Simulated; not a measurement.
## Electronic structure of C₃H₈SSi (SMILES C=CC([SiH3])S) in real space

The calculation's input:

```
crystal:
  periodic: [false, false, false]
  atoms:
    - {symbol: C, position_ang: [-1.132953, -0.255554, 1.736123]}
    - {symbol: C, position_ang: [-0.757913, -0.483536, 0.483231]}
    - {symbol: C, position_ang: [-0.006359, 0.484618, -0.359090]}
    - {symbol: Si, position_ang: [1.727604, -0.193374, -0.724984]}
    - {symbol: S, position_ang: [-0.825963, 0.785472, -1.951618]}
    - {symbol: H, position_ang: [-0.919168, 0.686927, 2.230334]}
    - {symbol: H, position_ang: [-1.663555, -1.005437, 2.310180]}
    - {symbol: H, position_ang: [-0.996243, -1.432831, 0.008388]}
    - {symbol: H, position_ang: [0.118445, 1.434070, 0.170026]}
    - {symbol: H, position_ang: [2.498153, -0.202962, 0.544120]}
    - {symbol: H, position_ang: [1.609573, -1.576483, -1.251488]}
    - {symbol: H, position_ang: [2.414082, 0.665033, -1.724908]}
    - {symbol: H, position_ang: [-2.045403, 1.059558, -1.455416]}
basis:
  gaussian: {orbitals: def2-TZVPP}
hamiltonian: {xc: pbe0, dispersion: d4}
output: {orbitals: {seedname: orbitals}}
```

Run with:

```sh
dft run in.yaml --threads 4 --pin off --events-out ev --progress --plain --max-ram 10444MiB
```

Geometry: PBE0-D4/def2-TZVP.

The calculation used RKS PBE0-D4/def2-TZVPP.

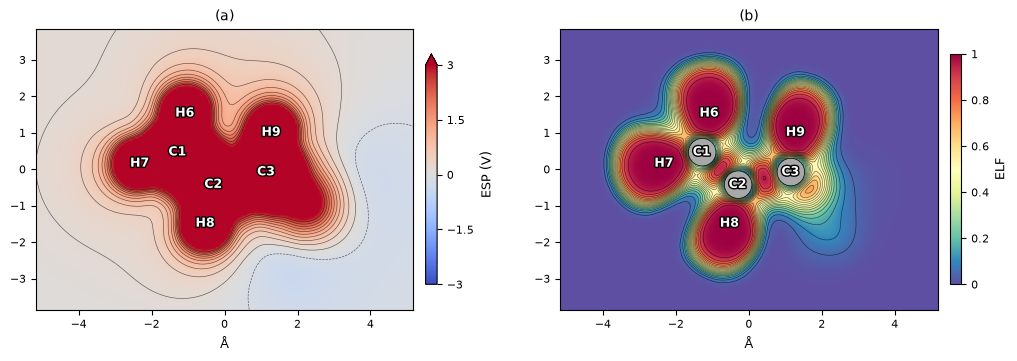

Figure 1. (a) molecular electrostatic potential; (b) ELF on the plane of atoms H6, C1 and H7. Grey discs cover the atomic cores in the ELF map.

### Describe what can be read from this map.

- Atoms in the plane: C and H.
- C–C (1.33 Å): the ELF peaks at about 0.95 between the atoms (a short, multiple covalent bond).
- C–H (1.08 Å): the ELF climbs to about 1 towards the hydrogen, as it does in any bond to H (a covalent bond by its length).
- C–C (1.49 Å): the ELF peaks at about 0.95 between the atoms; a shared electron pair.
- In this plane, outside the dense part of the molecule, the potential is most negative (−0.4 V) near H11, which lies off the plane.

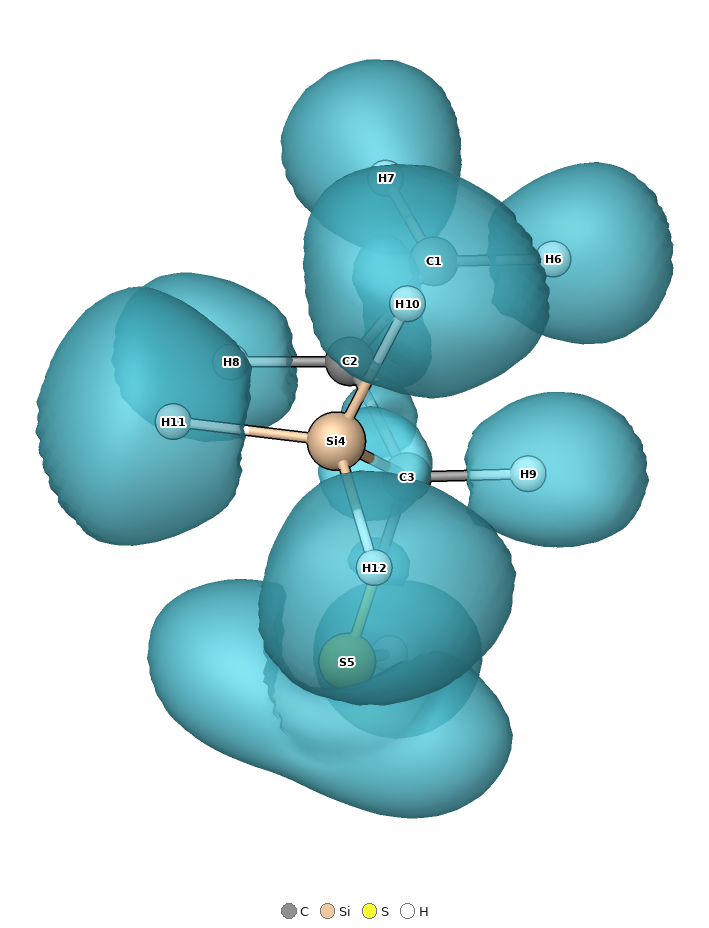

Figure 2. Isosurface of the electron localisation function at 0.85 (cyan), seen at an oblique angle. Core shells and regions of very low density are left out.

### Describe the localisation domains.

At this value the surface marks out two regions between bonded C–C atoms (shared pairs), one region between bonded C–S atoms (shared pairs), one region between bonded C–Si atoms (shared pairs), eight regions around hydrogen nuclei and one region wrapped around S (its lone pairs, merged into a ring or cap).


 C–S (1.82 Å): the ELF peaks at about 0.90 between the atoms; a covalent bond.

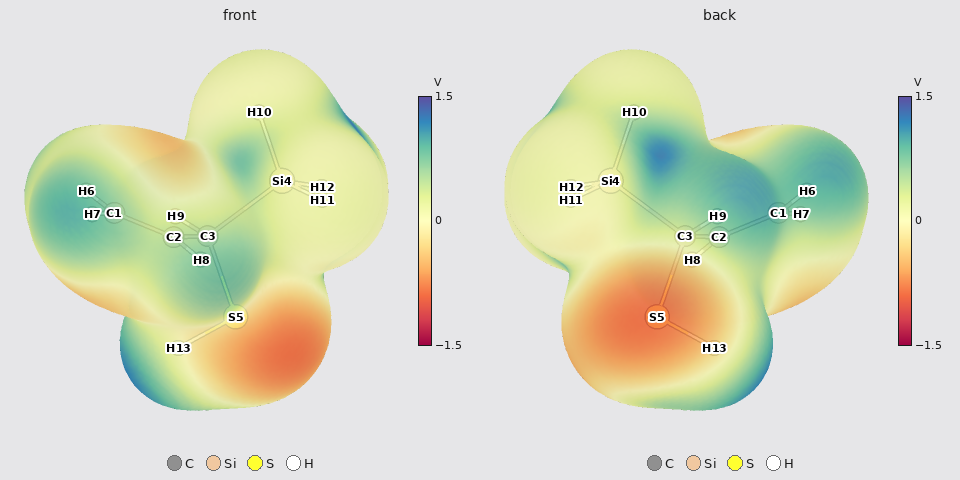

Figure 3. The molecular electrostatic potential painted on the density surface at 0.002 e/bohr³, seen from the front and from behind; the colour scale runs from red (negative) to blue (positive).

### Where is the surface potential most negative and most positive?

The most negative region (about −0.9 V, or −21 kcal/mol for a unit charge) lies over S5, the most positive (about +1.2 V, or +28 kcal/mol for a unit charge) over Si4 and H13.

Run time: the PBE0-D4/def2-TZVPP single point behind this (13 atoms in its input) took 2.1 s of wall time on 4 threads of Intel Xeon 6975P-C. The host was shared, so the time is rough. The program was a development build.
